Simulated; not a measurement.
**Single-point calculation, with input and output: Ta**

- system: Ta (R-3m, 2 atoms in the cell)
- method: DFT, PBE, plane waves, PAW

The structure was built on a prototype by a generator; it need not be a known phase.

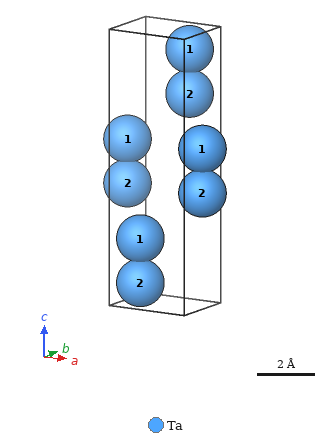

**Figure 1.** The structure as given in the input (spheres-only view of the cell 3 times as large as that of the calculation, set on its symmetry axes, seen slightly off an axis; atoms are numbered from 1 in the order of the input). An atom can appear more than once, as a periodic image.

Outcome:

| quantity | value |
| --- | --- |
| outcome | refused by the program |
| space group (tolerance 0.01 Å) | R-3m (166) |
| hardware | 1 thread of Arm Neoverse V2, 112 GiB of memory available, shared host |

The input was spoiled on purpose: no occupation method (`scf.occupations`). The program refused the input: “YAML parse error: `scf.occupations.method` is required: fixed only where the cell keeps a band gap throughout the run, explicit beside scf.occupations.values (under evaluate: without them), else a smearing such as fermi_dirac (scf.occupations.width is optional; its entry in the input reference gives the default)”

Input:
```yaml
crystal:
  lattice:
    - [0.0, 2.839791114, 2.839791114]
    - [2.839791114, 0.0, 2.839791114]
    - [2.839791114, 2.839791114, 0.0]
  atoms:
    - { symbol: Ta, position: [-0.26, -0.08, -0.08] }
    - { symbol: Ta, position: [0.26, 0.08, 0.08] }
kpoints:
  mp_grid: { grid: [9, 9, 9] }
scf:
  max_iter: 50
hamiltonian:
  xc: pbe
  pseudopotentials: { kind: paw }
output:
  forces: true
  stress: true
  eigenvalues: true
  populations: true
```

Launch command:
```bash
dft run input.yaml --threads 1 --pin off --max-ram 2048MiB --backend cpu --events-out ev --progress --plain --runs-dir out
```

The program's output:
```
Error: YAML parse error: `scf.occupations.method` is required: fixed only where the cell keeps a band gap throughout the run, explicit beside scf.occupations.values (under evaluate: without them), else a smearing such as fermi_dirac (scf.occupations.width is optional; its entry in the input reference gives the default)
```

Cost: the run behind this (2 atoms in its input) lasted 0.03 s of wall time on one thread of Arm Neoverse V2. The machine was shared with other jobs. The program was a development build.
